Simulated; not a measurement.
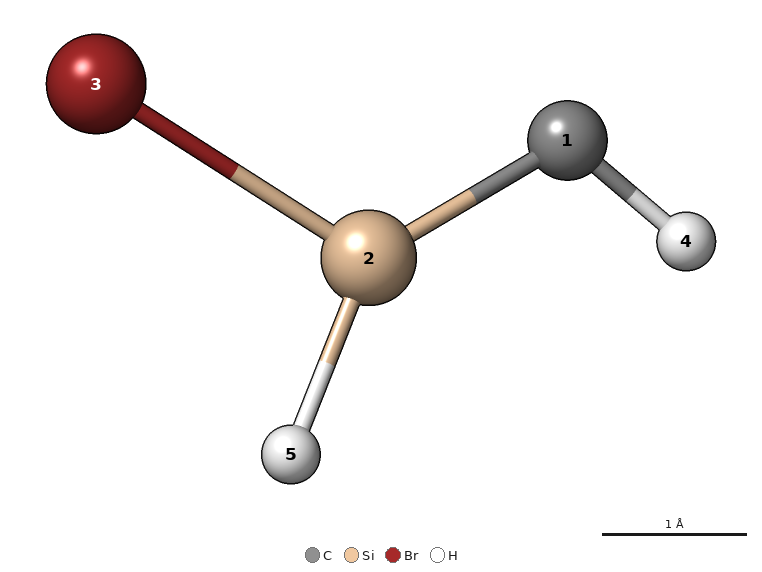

State: charge −1, singlet. Computed geometry: PBE0-D4/def2-TZVPD optimisation. No frequency run is at hand to confirm it as a minimum.

Give these bond angles: Si2–C1–H4, C1–Si2–Br3, C1–Si2–H5, Br3–Si2–H5.

```
     angle  degrees
 Si2–C1–H4    111.0
C1–Si2–Br3    119.0
 C1–Si2–H5    143.0
Br3–Si2–H5     98.0
```

A run of the PBE0-D4/def2-TZVPD calculation behind this (5 atoms in its input) took 17 s of wall time on 2 threads of Intel Xeon 6975P-C. The host was shared with other jobs. The program was a development build.
